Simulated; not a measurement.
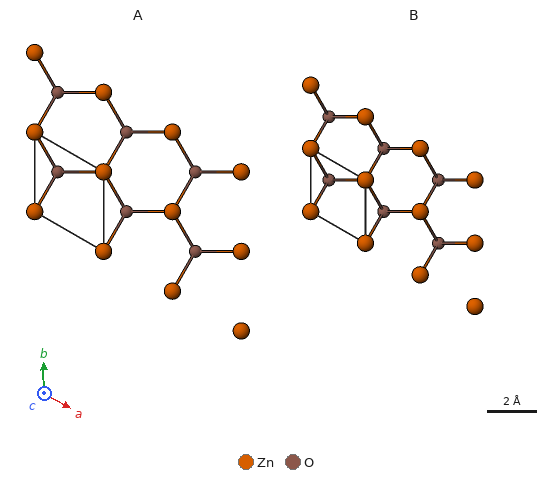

Two geometries of solid ZnO5 (a generated structure, set up in P-6m2) (coarse preliminary run), drawn at one scale. One is the start of a relaxation, the other its converged end. Style: ball-and-stick. Shown: the cell of the calculation, repeated 3 × 2 × 1 with one cell outlined, along the c axis.

Level of theory: DFT PBE, scalar-relativistic, plane waves, PAW. Set-up: plane-wave cutoff 420 eV; k-point mesh 6 × 6 × 2; occupations gaussian; smearing width 0.1 eV; collinear spin; cell and atoms relaxed; force threshold 0.04 eV/Å; at most 70 steps.

Q: Which of the two is the end point?

A: Structure A is the relaxed one. The largest moves relative to the cell, 1.05 Å, are those of O atoms. Zn stays in place. Cell: a = b 2.601 → 3.271 Å (+25.8 %), c 12.589 → 10.388 Å (−17.5 %). Volume +30.5 %. Among the contacts that change: O–O 4.123 → 1.295 Å, O–Zn 2.712 → 2.150 Å. New near contacts form, among them: O–O (4.12 → 1.29 Å). The space group stays P-6m2 (No. 187). Over 27 accepted moves (31 points after the start) the energy falls by 996 meV per atom. Largest force component: 0.96 eV/Å at the start, 0.034 eV/Å at the end. Pressure: −3.94 GPa at the start and 0.20 GPa at the end. The line search rejected the trial step at point 18 of the run, counted from 0. At 3 points the geometry stayed and the basis and grid were re-selected for the new cell (energy shift of 47.1 meV per atom at most each time). The run may lie on a higher electronic state than the lowest, so the end point isn't shown to be the ground-state structure. The run took 11 min on 1 thread of Arm Neoverse N1, with other jobs on the host, peak memory 0.37 GiB.

Limits of the set-up: the k-point mesh may be coarse for a cell with partly filled bands.
